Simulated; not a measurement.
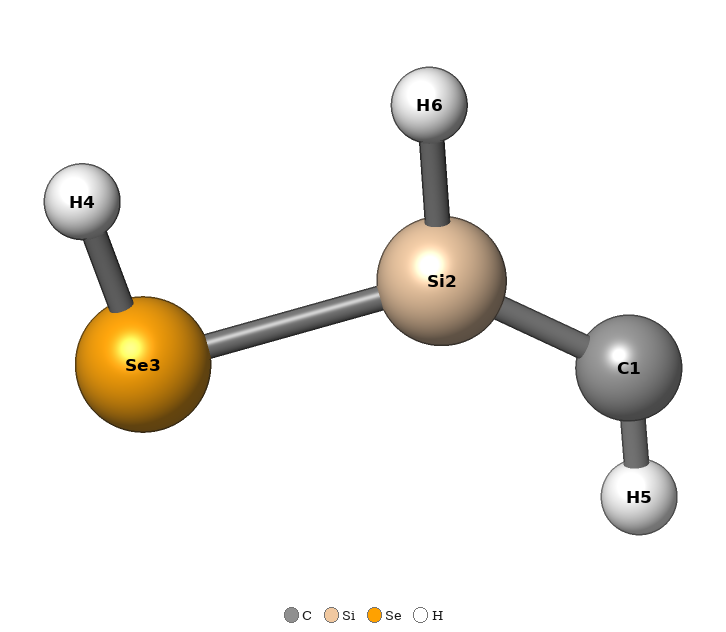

Numbered structure. Charge −1, singlet. The computed structure is the end point of a PBE0-D4/def2-TZVPD optimisation. No frequency run is at hand to confirm it as a minimum.

### What is the geometry at Se3?

Se3 has 2 neighbours (Si2 at 2.42, H4 at 1.47 Å); the arrangement is bent.

### How are the neighbours of atom 1 arranged?

C1 has 2 neighbours (Si2 at 1.68, H5 at 1.09 Å); the arrangement is bent.

### How are the neighbours of atom 2 arranged?

Si2 has 3 neighbours (C1 at 1.68, Se3 at 2.42, H6 at 1.49 Å); the arrangement is trigonal planar.

Time and hardware: the PBE0-D4/def2-TZVPD run behind this (6 atoms in its input) needed 27 s of wall time on 2 threads of AMD EPYC 9R45. The host was shared, so the time is rough. The program was a development build.
